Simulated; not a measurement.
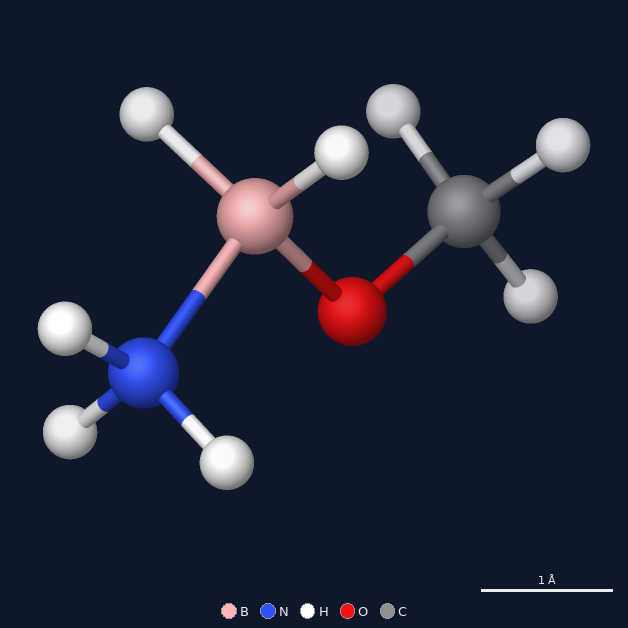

The picture shows a molecular structure as a ball-and-stick model. Every bond is drawn as one stick, whatever its order.

The geometry was computed by an optimisation with PBE0-D4/def2-TZVP.

Which formula does it have?

CH8BNO, 12 atoms: 1 carbon, 8 hydrogen, 1 boron, 1 nitrogen and 1 oxygen.

How many sets of symmetry-equivalent atoms are there?

9: 1 B, 1 N, 2 H, 2 H, 1 O, 1 C, 1 H, 1 H, 2 H.

The parts below concern this one geometry. Atoms keep their numbers from picture to picture.

**Shape**

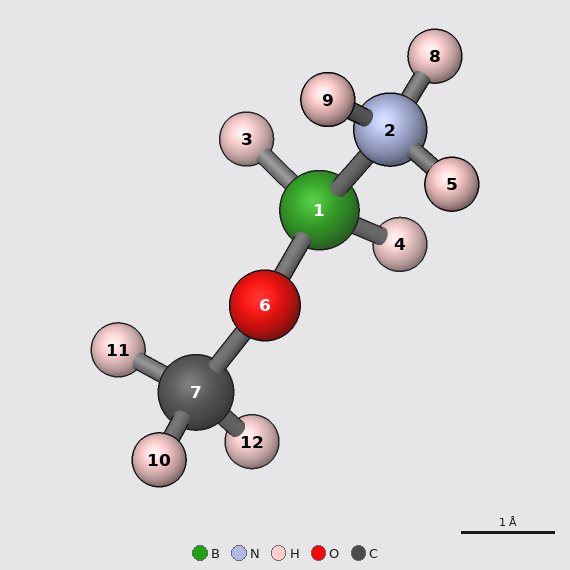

Atoms carry their numbers in the input.

Give the bond lengths.

| bond | length (Å) |
| --- | --- |
| B1–N2 | 1.629 |
| B1–H3 | 1.225 |
| B1–H4 | 1.225 |
| B1–O6 | 1.441 |
| N2–H5 | 1.016 |
| N2–H8 | 1.014 |
| N2–H9 | 1.016 |
| O6–C7 | 1.393 |
| C7–H10 | 1.094 |
| C7–H11 | 1.100 |
| C7–H12 | 1.100 |

**Thermal motion**

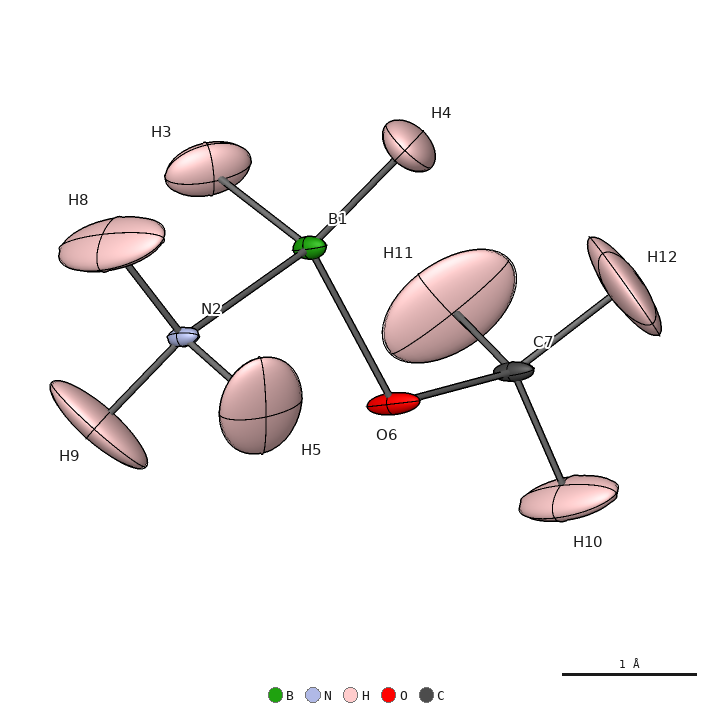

Displacement ellipsoids at the 50 % level, from the internal vibrations of the free molecule (harmonic, no overall translation or rotation; no half-axis is drawn under 0.075 Å). Vibrations computed with RKS PBE0-D4/def2-TZVP. Temperature: 298 K.

Which atom has the largest mean-square displacement?

H11, H12, with U_eq = 0.0679 Å².

Does H12 move more along its bond or across it?

Across it: the root-mean-square amplitude is 0.129 Å along the bond and up to 0.375 Å across, since bending and torsion are softer than stretching.

Give the displacement parameters, one line for each set of equivalent atoms.

```
    atom  U_eq (Å²)   rms amplitudes (Å)
      B1     0.0053  0.040, 0.056, 0.105
      N2     0.0043  0.033, 0.049, 0.098
  H3, H4     0.0265  0.099, 0.150, 0.217
  H5, H9     0.0483  0.087, 0.209, 0.305
      O6     0.0112  0.034, 0.053, 0.172
      C7     0.0069  0.039, 0.049, 0.130
      H8     0.0486  0.079, 0.159, 0.338
     H10     0.0415  0.082, 0.146, 0.310
H11, H12     0.0679  0.084, 0.237, 0.375
```

**Electronic properties**

Properties computed with RHF-CCSD(T), frozen core/def2-SVP.

Estimate the T1 diagnostic.

0.009.

**Charges**

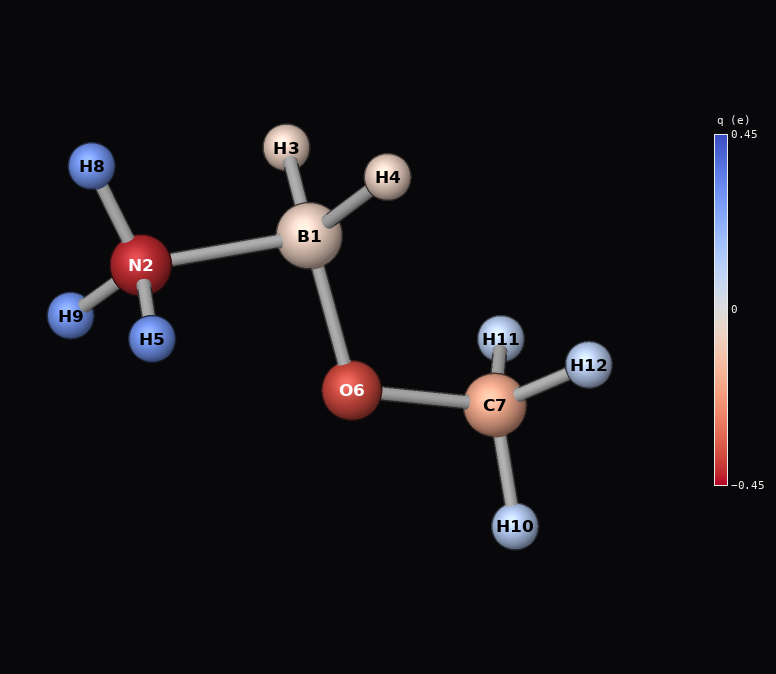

Atoms are coloured by their Mulliken charges. Level of theory: RKS PBE0-D4/def2-TZVP.

Which atom carries the highest charge (most positive or least negative)?

H5, H9 (0.29 e).

And the lowest?

N2 (−0.42 e).

Give the Mulliken charges atom by atom.

| atom | value (e) |
| --- | --- |
| B1 | −0.07 |
| N2 | −0.42 |
| H3 | −0.06 |
| H4 | −0.06 |
| H5 | 0.29 |
| O6 | −0.37 |
| C7 | −0.18 |
| H8 | 0.28 |
| H9 | 0.29 |
| H10 | 0.11 |
| H11 | 0.10 |
| H12 | 0.10 |

Mulliken values depend strongly on the basis set and can even reverse the polarity of a bond.

Wall time of the runs with 12 atoms in the input: CCSD(T)/def2-SVP, 7 s; PBE0-D4/def2-TZVP, 86 s; PBE0-D4/def2-TZVP vibrational analysis, 3.9 min. They ran on 4 threads of Intel Xeon at 2.5 GHz. Launch command: `dft run in.yaml --threads 4 --pin off --events-out ev --progress --plain --max-ram 9574MiB`. This isn't a like-for-like benchmark. The hosts were shared, and the program was a development build.
